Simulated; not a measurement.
# Bands of 1T-SnF₂ monolayer along high-symmetry lines in an electric field

1T-SnF₂ monolayer; a = 3.758 Å in the plane. An RPBE calculation by the program (a plane-wave cutoff of 420 eV and 18 × 18 × 1 k-points). The field stands at right angles to the layer. Each panel has its zero at its own valence-band top.

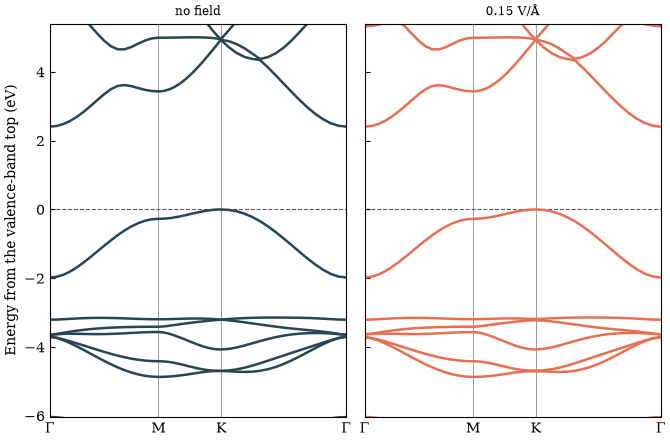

```
   field  gap on the path (eV)  smallest vertical gap (eV)  valence top  conduction bottom
no field                  2.41                        3.70            K                  Γ
0.15 V/Å                  2.41                        3.70            K                  Γ
```

The gap on this path changes by less than 0.01 eV. RPBE as a rule gives too small a gap, so the measured one is probably larger. Spin–orbit coupling is left out.

Measured cost of the runs behind these results (RPBE-D3(BJ), SnF2, 3 atoms, k-mesh 18×18×1, cutoff 420 eV), all on 2 threads of Arm Neoverse N1, shared host:

| run | wall time |
| --- | --- |
| SCF, bands and DOS | 57 s |
| SCF and bands | 39 s |
